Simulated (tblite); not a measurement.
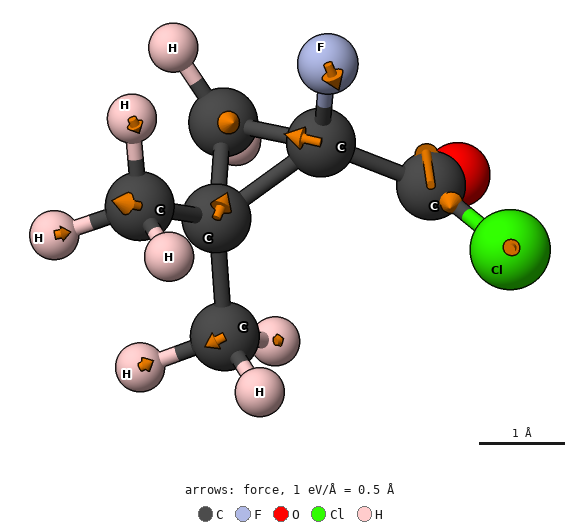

Starting geometry of C6H8ClFO with the computed forces as orange arrows. The picture is a ball-and-stick view, seen at a tilt.

Method: GFN2-xTB geometry optimisation, gas phase in tblite. 

Is this structure relaxed? If not, where do the atoms go?

Answer. It isn't relaxed: the largest force vector, on the O atom, is 2.81 eV/Å. The final displacements have little in common with the starting forces (cosine between the two patterns 0.22). The largest move after the best rigid fit is that of the Cl atom, 1.09 Å. Largest moves by element: Cl 1.09 Å, O 0.81 Å, F 0.22 Å, H 0.19 Å, C 0.10 Å. Some distances before and after: C–O 1.225 → 1.193 Å, C–C 1.498 → 1.466 Å, C–F 1.389 → 1.365 Å, C–C 1.513 → 1.493 Å. Bond angles that change, for instance: O–C–Cl 126.5° → 120.6°, C–C–O 121.6° → 126.1°, C–C–F 113.9° → 116.2°. Among other motions, torsion angles change about C–C by about 45°. Over 81 geometry steps the energy falls by 30.9 kJ/mol.

Time and hardware: the GFN2-xTB geometry optimisation behind this (17 atoms in its input) took 0.61 s of wall time on one thread of Arm Neoverse V1, with a peak memory of 0.18 GiB. The host was shared with other jobs, which can slow a run.
